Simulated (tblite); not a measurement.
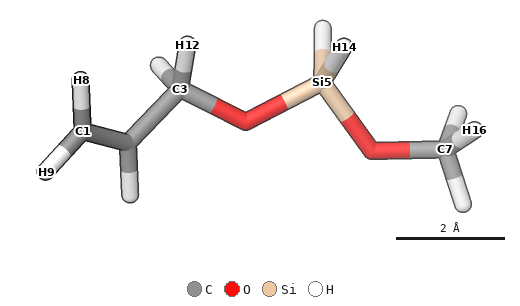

The input geometry (stick view, seen at a tilt; atoms are numbered from 1 in the order of the input).

## Molecular dynamics, with input and output: C4H10O2Si (part 1 of 2)

- system: C4H10O2Si
- method: GFN2-xTB Langevin dynamics, gas phase (tblite 0.8.0)

**Log**
```
t/fs     T/K      E/eV
    0.0   345.3   -641.79307
   25.0   235.8   -641.27710
   50.0   315.1   -641.22942
   75.0   433.4   -641.35587
  100.0   282.1   -641.10862
  125.0   447.3   -641.11968
  150.0   448.2   -641.20118
  175.0   365.7   -640.89379
  200.0   324.9   -640.90736
  225.0   404.4   -641.04845
  250.0   558.6   -641.19907
  275.0   472.4   -641.08177
  300.0   406.8   -640.88918
  325.0   371.4   -640.99861
  350.0   361.3   -640.89459
  375.0   302.1   -640.97494
  400.0   388.1   -641.18110
  425.0   332.2   -640.82122
  450.0   529.5   -641.23359
  475.0   375.5   -641.21267
  500.0   332.1   -640.85750
  525.0   552.9   -641.04458
  550.0   629.9   -640.99333
  575.0   376.8   -640.84701
  600.0   350.7   -640.94696
  625.0   385.5   -640.96474
  650.0   439.1   -641.18379
  675.0   343.7   -640.76331
  700.0   470.2   -641.20096
  725.0   464.2   -641.17630
  750.0   440.6   -640.99600
  775.0   427.2   -641.18835
  800.0   399.4   -641.07675
  825.0   382.4   -640.96028
  850.0   291.5   -640.82350
  875.0   405.4   -641.04348
  900.0   469.6   -640.99248
  925.0   467.6   -640.95397
  950.0   344.5   -640.76610
  975.0   314.9   -640.90549
 1000.0   356.3   -641.10233
```

**Trajectory as extended XYZ (Å, eV, eV/Å), 28 of the 41 frames kept, from step=0 to step=40**
```
17
Properties=species:S:1:pos:R:3:forces:R:3 step=0 time_fs=0.0 energy=-641.79307 temperature=345.3
C    -3.6423    0.8088   -0.0206    0.0000  -0.0020  -0.0016
C    -2.5780    0.0850    0.2669   -0.0003   0.0017   0.0027
C    -1.4004   -0.0925   -0.6414   -0.0012   0.0011   0.0015
O    -0.2180   -0.0453    0.0980    0.0014  -0.0032   0.0034
Si    1.2511    0.2564   -0.4814    0.0045  -0.0020  -0.0014
O     2.1031    0.1180    0.8795   -0.0012  -0.0008   0.0002
C     3.4774    0.2819    0.9957    0.0009   0.0024  -0.0006
H    -3.7329    1.3352   -0.9567   -0.0016   0.0020   0.0046
H    -4.4712    0.8951    0.6604   -0.0005   0.0015  -0.0029
H    -2.4881   -0.4334    1.2108    0.0012  -0.0023  -0.0015
H    -1.4672   -1.0731   -1.1373    0.0022  -0.0010  -0.0006
H    -1.3961    0.6734   -1.4253   -0.0053   0.0037  -0.0017
H     1.6696   -0.7223   -1.4937    0.0018  -0.0023   0.0003
H     1.3438    1.5993   -1.0664    0.0015   0.0018  -0.0028
H     3.7568    0.0962    2.0334   -0.0030  -0.0003  -0.0039
H     3.7743    1.2971    0.7199   -0.0010  -0.0034  -0.0005
H     4.0114   -0.4183    0.3481    0.0004   0.0032   0.0048
17
Properties=species:S:1:pos:R:3:forces:R:3 step=1 time_fs=25.0 energy=-641.27710 temperature=235.8
C    -3.6763    0.7153   -0.0548    0.1973   0.3056   1.1858
C    -2.5833    0.0902    0.3388   -0.9437  -0.9801   0.9469
C    -1.4544   -0.0014   -0.5613    1.0176   0.2530  -2.5052
O    -0.2362   -0.0086    0.0879   -1.0756  -0.0841   0.5462
Si    1.2009    0.2006   -0.5130    1.7509  -0.2882   0.1111
O     2.0690   -0.0757    0.8639    0.7651   0.7690  -0.6891
C     3.4339    0.3478    0.9545   -1.2282   1.3385   1.8290
H    -3.6681    1.3584   -0.8894   -0.0227   0.2216  -0.9520
H    -4.5187    0.8453    0.5773   -0.5552  -0.2377   0.3514
H    -2.4996   -0.5100    1.2664   -0.2299   0.5344  -0.6453
H    -1.4822   -0.8865   -1.2645   -0.2131   0.2127   0.7591
H    -1.5544    0.8554   -1.3059    0.5063  -0.4501   0.6824
H     1.5099   -0.7726   -1.6370   -0.0872   0.5323   0.5732
H     1.4557    1.5901   -0.9088   -0.0806  -0.0655  -0.2099
H     3.7618    0.2970    2.0590   -0.5395  -0.0564  -1.5798
H     3.5827    1.4213    0.6119   -0.3231  -1.1734   0.3214
H     3.9999   -0.2940    0.3554    1.0615  -0.8315  -0.7253
17
Properties=species:S:1:pos:R:3:forces:R:3 step=3 time_fs=75.0 energy=-641.35587 temperature=433.4
C    -4.0541    0.6729    0.0672    1.0991  -0.6166  -0.2256
C    -2.7993    0.3064    0.3638   -1.3006   0.2933  -2.0171
C    -1.7040    0.1528   -0.6391    1.4029  -0.2121  -0.9553
O    -0.4544   -0.0454    0.0302   -1.0046  -0.1703  -0.0447
Si    1.0573    0.1725   -0.4423   -0.2374   0.7964  -1.1431
O     1.9115   -0.0205    0.8797    1.0467  -0.5251   1.2047
C     3.3177    0.1112    0.9457   -0.6698  -0.4561  -2.4351
H    -4.3751    0.8885   -0.9476    0.3087   0.2347   0.2654
H    -4.8400    0.6426    0.7851   -0.1600   0.0884   0.3920
H    -2.4917   -0.1104    1.2652    0.1540  -0.1347   1.6068
H    -1.8842   -0.7300   -1.3152    0.0408   0.3098   0.6581
H    -1.5577    0.9807   -1.3665   -0.3692  -0.0139   0.5684
H     1.4673   -0.6056   -1.6269   -0.1152  -0.1716   0.2185
H     1.3361    1.5729   -0.7844   -0.2028   0.1993  -0.2870
H     3.6233    0.4113    1.8952    0.2289   0.5149   1.5766
H     3.6264    0.8938    0.1877    0.0029  -0.9466   0.7000
H     3.7811   -0.8831    0.7222   -0.2243   0.8101  -0.0826
17
Properties=species:S:1:pos:R:3:forces:R:3 step=4 time_fs=100.0 energy=-641.10862 temperature=282.1
C    -4.0848    0.5595    0.0460   -1.3473   0.3874   2.8727
C    -2.8575    0.3224    0.3949    2.4991   0.0197  -0.8339
C    -1.7584    0.1604   -0.6654   -0.1263  -1.5565   0.7436
O    -0.5834   -0.1270    0.0381    1.0215   0.1255  -0.1488
Si    0.9374    0.2328   -0.4301    0.5636  -0.7727   0.1887
O     1.8513    0.0246    0.9189    0.1040  -0.2537   0.3246
C     3.2690   -0.0256    1.0349   -0.7384  -1.6146  -0.6287
H    -4.5064    0.5802   -0.8999   -0.2591   0.1059  -1.3833
H    -4.7612    0.7535    0.8968   -0.0587  -0.2192  -0.7183
H    -2.4184    0.2483    1.4111   -0.7475   0.2026  -0.7865
H    -2.0127   -0.7284   -1.3215    0.2442   0.7321   0.4268
H    -1.5583    1.0050   -1.3038   -0.4745   0.4924  -0.1920
H     1.4348   -0.8847   -1.3520   -0.3816   0.8593   0.1898
H     1.0334    1.6460   -0.9571   -0.0154  -0.7216   0.1780
H     3.6386    0.4606    1.8937   -0.1230   0.7962   1.1548
H     3.6104    0.4730    0.1742    1.0217   0.4630  -1.0419
H     3.7479   -1.0676    1.0889   -1.1823   0.9541  -0.3457
17
Properties=species:S:1:pos:R:3:forces:R:3 step=6 time_fs=150.0 energy=-641.20118 temperature=448.2
C    -4.0029    0.5626   -0.0123    2.3840  -0.8634   1.2655
C    -2.8106    0.1618    0.5013   -1.3163   0.4921  -2.8297
C    -1.6865   -0.0859   -0.4789   -0.5101  -0.5141   0.0213
O    -0.4825   -0.2189    0.1553    0.4451   0.2788   0.3502
Si    0.8687    0.3331   -0.4935    1.2191  -1.2753   0.9061
O     1.6675    0.1861    0.9230   -0.1667   0.1429  -0.8062
C     2.9823   -0.1619    1.1311    0.5544  -0.6718   0.6657
H    -4.0283    0.7574   -1.0787   -0.5207  -0.0407   0.4708
H    -4.8163    0.6107    0.6748   -0.5481   0.3785  -0.2906
H    -2.5245   -0.0568    1.4850   -0.2271  -0.1484   1.0932
H    -1.8091   -1.0613   -0.9925   -0.5554   0.4176  -0.1936
H    -1.6118    0.7263   -1.1942   -0.3304   0.0312  -0.4408
H     1.4446   -0.4836   -1.6166   -0.2893   0.0960   0.4604
H     0.8297    1.6484   -1.0249   -0.1047   0.9552  -0.1540
H     3.3798    0.4750    1.9593    0.1053  -0.1758  -0.9715
H     3.5616   -0.1813    0.1886   -0.0104   0.5059   0.6365
H     3.0310   -1.2049    1.5256   -0.1286   0.3913  -0.1832
17
Properties=species:S:1:pos:R:3:forces:R:3 step=7 time_fs=175.0 energy=-640.89379 temperature=365.7
C    -4.0303    0.6461    0.0563   -0.8408   0.5822   1.5826
C    -2.9077    0.1092    0.4238    2.5289  -1.6536  -0.9241
C    -1.7831   -0.2274   -0.5775   -0.3305   2.0409   0.2204
O    -0.5641   -0.1297    0.0826    1.7208   0.4746  -0.0558
Si    0.9232    0.3814   -0.4703   -1.1955   0.7900   1.5467
O     1.7376    0.3553    0.9575   -0.3252   0.2551  -1.2346
C     2.9717   -0.2276    1.1793    1.1384   0.7692  -1.2169
H    -4.1777    0.8700   -0.9687   -0.4989   0.2730  -0.3851
H    -4.7208    0.9372    0.8644    0.0077  -0.1695  -0.9729
H    -2.4970   -0.2318    1.3506   -0.7450   0.3115   0.8599
H    -1.8031   -1.2242   -0.9822   -0.5700  -0.2388  -0.5650
H    -1.8201    0.6280   -1.2954   -0.0045  -1.0490  -0.3930
H     1.4844   -0.6052   -1.3538    0.1125  -0.1266  -0.4874
H     0.9038    1.8664   -0.9345   -0.0071  -1.2865   0.2187
H     3.4399    0.3032    2.0055    0.4778   0.3687  -0.3929
H     3.6549   -0.4056    0.2497   -0.9696   1.0734   1.2894
H     2.8290   -1.1892    1.5209   -0.4989  -2.4147   0.9101
17
Properties=species:S:1:pos:R:3:forces:R:3 step=9 time_fs=225.0 energy=-641.04845 temperature=404.4
C    -4.0159    0.8750    0.0101    1.8341  -1.4326   1.3755
C    -2.9216    0.1477    0.2908   -0.7362   0.7045  -0.5941
C    -1.8564   -0.1763   -0.7119    0.4395  -0.2120   1.8497
O    -0.6327    0.0171   -0.0288    0.9610   0.3513   0.3218
Si    0.8892    0.5210   -0.3045    0.4441  -1.1465   0.6365
O     1.8539    0.4922    1.0485   -1.4524   0.6177  -0.7308
C     2.9305   -0.2879    1.3918   -0.5960  -0.8472   2.0785
H    -4.1613    1.1307   -1.0048   -0.4811   0.5528  -0.3799
H    -4.6576    1.1105    0.8352   -0.4937   0.1715  -0.3562
H    -2.5978   -0.2827    1.2226   -0.5716   0.3426   0.5075
H    -1.9076   -1.2619   -0.8040   -0.0681  -0.0278  -1.1669
H    -1.9100    0.5013   -1.5283   -0.0165  -0.1500  -1.1701
H     1.5499   -0.4882   -1.1404   -0.0983   0.0299  -0.3430
H     0.9618    1.8541   -0.8263   -0.0491   0.4717  -0.0386
H     3.4995    0.2527    2.1824   -0.3162  -0.3420  -0.3464
H     3.5728   -0.4715    0.5814    0.8160  -0.2823  -1.1735
H     2.5940   -1.3001    1.8242    0.3846   1.1983  -0.4698
17
Properties=species:S:1:pos:R:3:forces:R:3 step=10 time_fs=250.0 energy=-641.19907 temperature=558.6
C    -3.9382    0.9450   -0.0343    0.9123  -0.9685   0.9391
C    -2.8997    0.1869    0.3712   -0.6227   0.6749  -1.9681
C    -1.7447    0.0158   -0.6471   -1.0573  -1.1389   1.9059
O    -0.5665   -0.0631    0.0443    1.7406  -0.0383   0.7057
Si    0.9069    0.5234   -0.3129   -0.0985   1.1604   0.1672
O     1.7340    0.4795    1.0773   -0.3203  -0.1911  -0.5733
C     2.7729   -0.3001    1.5268    0.5073  -0.8902   0.9566
H    -3.9126    1.4020   -1.0275   -0.2367  -0.1409   0.6651
H    -4.7934    1.0781    0.6276    0.2351   0.1325  -0.4828
H    -2.8080   -0.3507    1.3006   -0.1190   0.1856  -0.0416
H    -1.8424   -0.9566   -1.1766   -0.3198   0.7238  -0.2956
H    -1.7290    0.9128   -1.1917   -0.1329   0.7062  -1.5607
H     1.4905   -0.1785   -1.4723   -0.0756   0.0671   0.2391
H     0.9128    2.0575   -0.5087   -0.1492  -1.1299  -0.0251
H     2.9748    0.0467    2.5821   -0.2022  -0.7096  -0.7765
H     3.7071   -0.1054    0.9671   -0.3914  -0.1771  -0.0432
H     2.5447   -1.4389    1.4875    0.3303   1.7341   0.1881
17
Properties=species:S:1:pos:R:3:forces:R:3 step=12 time_fs=300.0 energy=-640.88918 temperature=406.8
C    -3.9195    1.0597   -0.0748   -1.4352   0.6492   0.8521
C    -2.8746    0.3124    0.2009    0.8131   0.8592  -0.2623
C    -1.6897    0.3160   -0.7318    0.0519  -0.9223  -1.7304
O    -0.6020   -0.0661    0.0567    0.7200   0.9094  -0.7825
Si    0.9171    0.4685   -0.2294   -1.2739   1.1000   1.7189
O     1.5482    0.5116    1.2492    0.2649  -0.7832   0.4922
C     2.4770   -0.4166    1.7827   -0.0473   2.9081  -0.0397
H    -4.0796    1.6052   -0.9881    0.4595  -0.1897  -0.3295
H    -4.7613    1.2866    0.6006    0.5852  -0.6784  -0.0853
H    -2.6105   -0.1515    1.1646   -0.6116   0.1903  -0.6552
H    -1.7649   -0.4995   -1.5347   -0.3222   0.6730   0.6980
H    -1.5415    1.2838   -1.4025   -0.1870  -1.3836   1.7013
H     1.7141   -0.3045   -1.0627    0.7635  -1.0722  -1.2660
H     0.9390    1.8947   -0.4977   -0.1077   0.1357  -0.3019
H     2.1890   -0.8235    2.6902   -1.2525  -0.8866   1.6459
H     3.3215    0.2006    2.0417    0.9092   0.0866  -0.1747
H     2.7033   -1.1496    1.1003    0.6699  -1.5955  -1.4810
17
Properties=species:S:1:pos:R:3:forces:R:3 step=13 time_fs=325.0 energy=-640.99861 temperature=371.4
C    -3.9325    1.1808   -0.0434    0.7557  -0.1211  -0.9756
C    -2.8749    0.3911    0.1517   -1.2518   0.7713   1.1787
C    -1.7855    0.2702   -0.8060    1.1432   1.1414  -2.7424
O    -0.6178    0.0212   -0.1129   -0.7646  -0.5606   0.4131
Si    0.9089    0.4298   -0.0594    0.6708   0.5143  -2.4884
O     1.5760    0.5405    1.3864   -0.0634  -0.3584  -0.0488
C     2.4482   -0.4288    1.8956    0.8514   1.2070  -0.5709
H    -4.1015    1.7547   -0.9665    0.4141  -0.5623   0.2821
H    -4.7321    1.3222    0.6187   -0.5825  -0.1029   1.0286
H    -2.6409   -0.0597    1.1506   -0.5371   0.2299  -1.0941
H    -1.9247   -0.4906   -1.6412   -0.0155   0.1571   1.0937
H    -1.6835    1.2533   -1.4938   -0.0541  -1.3487   1.4652
H     1.5873   -0.6480   -0.9255   -0.2082   0.6381   0.6457
H     0.9878    1.7580   -0.7794    0.2244  -0.5450   0.5953
H     1.9972   -0.8775    2.7193   -0.8326  -1.0414   1.3442
H     3.3170    0.1133    2.2613    0.3619   0.0405   0.0087
H     2.7758   -1.1616    1.1654   -0.1119  -0.0592  -0.1352
17
Properties=species:S:1:pos:R:3:forces:R:3 step=15 time_fs=375.0 energy=-640.97494 temperature=302.1
C    -3.9856    1.4477    0.1091    0.3228   0.5607  -0.3694
C    -2.9403    0.6644    0.3035   -0.0866   0.2974   0.0011
C    -1.8798    0.2845   -0.6590    1.0763  -0.7486  -0.9950
O    -0.5644   -0.0924   -0.1763   -1.2487  -0.2497   0.3823
Si    0.9491    0.4450    0.0211   -0.4276   0.5128   0.3616
O     1.6086    0.4189    1.5184   -1.2478   0.7897  -1.0559
C     2.4945   -0.3733    2.1431    0.6937  -2.4731   0.9770
H    -4.2116    1.9562   -0.8029    0.3664   0.0224  -0.6950
H    -4.6536    1.8166    0.8543   -0.1938  -0.6071   0.6786
H    -2.8419    0.1686    1.2193    0.1988  -0.4423   1.3986
H    -2.2170   -0.6089   -1.2246    0.0442   0.1233   0.1718
H    -1.7579    1.0742   -1.3900    0.1894   0.3635  -0.2515
H     1.8498   -0.2040   -0.9125   -0.0678  -0.2759  -0.1270
H     0.7821    1.8592   -0.1263    0.2682   0.7224  -0.1015
H     2.1061   -0.6164    3.2126    0.9865   0.6900  -1.3465
H     3.5354    0.0473    2.0832   -0.8944  -0.1761   0.5515
H     2.5617   -1.3992    1.6456    0.0202   0.8903   0.4194
17
Properties=species:S:1:pos:R:3:forces:R:3 step=16 time_fs=400.0 energy=-641.18110 temperature=388.1
C    -3.8947    1.4422    0.1650   -0.1436   0.3953  -0.0472
C    -2.8066    0.7531    0.4558   -0.7872  -0.0876   0.5343
C    -1.8781    0.2595   -0.6250   -0.4206  -0.1873   1.6539
O    -0.7005   -0.0870   -0.0153    1.5027  -0.1518   0.5405
Si    0.7982    0.5718    0.0256   -0.0031   0.1503   0.4293
O     1.5019    0.4290    1.5043    0.0184   0.0933  -0.7104
C     2.5032   -0.3723    2.1198   -0.5947   0.3935  -1.1252
H    -4.0583    1.8738   -0.7984    0.1622  -0.2393  -0.7326
H    -4.7210    1.7212    0.7863    0.2360  -0.0911   0.8225
H    -2.5885    0.4160    1.4995   -0.1841   0.1500  -1.1738
H    -2.3313   -0.6184   -1.0779   -0.0469  -0.4738  -0.0802
H    -1.7055    0.9578   -1.3924    0.0566   1.1875  -1.0046
H     1.3867   -0.3218   -0.9460    0.5940  -0.0298  -0.2804
H     0.8696    2.0546   -0.3021   -0.1081  -0.9143   0.3050
H     2.1862   -0.4238    3.1330    0.1804   0.0067   1.0663
H     3.5213    0.0577    2.0070   -0.6984  -0.1265   0.0074
H     2.4643   -1.3812    1.7157    0.2363  -0.0754  -0.2049
17
Properties=species:S:1:pos:R:3:forces:R:3 step=18 time_fs=450.0 energy=-641.23359 temperature=529.5
C    -3.9508    1.5666    0.3019    0.4263   0.2794  -0.5372
C    -2.7932    0.9872    0.6092   -1.4977   0.3814  -2.9676
C    -1.9751    0.1547   -0.3762   -1.7220  -1.2837   1.8497
O    -0.7594   -0.1343    0.1976    0.2533   0.2046  -0.0204
Si    0.5872    0.7322   -0.0179    0.6270  -1.4485  -0.5335
O     1.3148    0.4403    1.3770    0.0211  -0.1231   0.3445
C     2.4366   -0.1924    1.9132   -0.2083   0.9635   0.3207
H    -4.3766    1.5936   -0.6992    0.3639  -0.3158   0.1175
H    -4.5097    2.2036    0.9561    0.0023  -0.1425   0.5605
H    -2.4267    0.9850    1.5609    0.9188   0.0778   2.1521
H    -2.5622   -0.8255   -0.3624    0.6626   0.7190  -0.6500
H    -1.8755    0.5668   -1.3570   -0.1868   0.2510  -0.5690
H     1.1972    0.0283   -1.2121   -0.0066   0.5510   0.4771
H     0.4118    2.1441   -0.2099   -0.0017   0.4086   0.0583
H     2.3537   -0.2065    2.9955   -0.4339  -0.1081   0.3818
H     3.2788    0.4719    1.7449    0.5703  -0.3462  -0.5184
H     2.5518   -1.2148    1.5880    0.2116  -0.0685  -0.4660
17
Properties=species:S:1:pos:R:3:forces:R:3 step=19 time_fs=475.0 energy=-641.21267 temperature=375.5
C    -3.9835    1.5795    0.2598   -0.8168   0.2420  -0.3576
C    -2.8499    1.0736    0.6768    0.9715   0.2659   1.1862
C    -2.1385    0.0577   -0.1302    0.2380  -1.0164  -0.7027
O    -0.7973   -0.1351    0.2199   -0.5749  -0.0096   0.1078
Si    0.5494    0.7330    0.0032   -0.4110  -0.0031   0.2191
O     1.3234    0.4298    1.3667    0.2834  -0.4625   0.9731
C     2.4883   -0.1374    1.8809    0.6674   0.3743   1.2181
H    -4.4366    1.3101   -0.6941    0.3116  -0.1879   0.2527
H    -4.5985    2.2614    0.8033    0.0822   0.3600   0.3932
H    -2.2859    1.3627    1.6095   -1.0023  -0.2627  -0.9528
H    -2.6864   -0.9374   -0.0808    0.6712   0.7520   0.2187
H    -2.1952    0.3588   -1.1808    0.0511  -0.0192  -0.2417
H     1.3142    0.1531   -1.0478    0.3429  -0.2879  -0.8541
H     0.2866    2.1625   -0.2481    0.1137  -0.2055   0.2694
H     2.4423   -0.1833    3.0569   -0.4040  -0.4608  -2.0134
H     3.2935    0.5925    1.7444    0.2556  -0.0745  -0.3365
H     2.8247   -1.1148    1.4128   -0.7796   0.9960   0.6203
17
Properties=species:S:1:pos:R:3:forces:R:3 step=21 time_fs=525.0 energy=-641.04458 temperature=552.9
C    -4.0257    1.7380    0.3136    1.3737  -1.5151  -1.1138
C    -2.8060    1.2953    0.6637   -1.3523   1.1975   0.7156
C    -2.2537    0.0452    0.1354    0.8112  -0.3742  -1.5752
O    -0.8556    0.0368    0.2405   -2.0114  -1.2403   0.1706
Si    0.4860    0.7879   -0.0213    1.4523  -0.1489  -0.1702
O     1.2083    0.1929    1.3334    1.4712   0.8909  -0.2470
C     2.6122    0.0545    1.4439    0.6217  -0.3010   1.6681
H    -4.5671    1.1114   -0.4423    0.3528   0.8804   0.8192
H    -4.3795    2.7114    0.5030   -0.4637   0.4557   0.5306
H    -2.1604    1.7529    1.4378   -0.5807  -0.0175  -0.6905
H    -2.6363   -0.8309    0.6561    0.0227  -0.2136   0.2049
H    -2.5421   -0.0670   -0.9625    0.2842   0.0439   0.9411
H     1.2805    0.1218   -1.1432   -0.6239   0.6559   0.3663
H     0.2632    2.2488   -0.1227    0.3699  -0.3428   0.0269
H     2.9314   -0.0719    2.5795   -0.8461   0.2708  -1.9878
H     3.2580    0.8744    1.0356   -0.9615  -0.3620   0.2262
H     2.8981   -0.8691    0.9274    0.0797   0.1201   0.1149
```

Run time: the tblite run behind this (17 atoms in its input) took 45 s of wall time on one thread (processor not recorded).
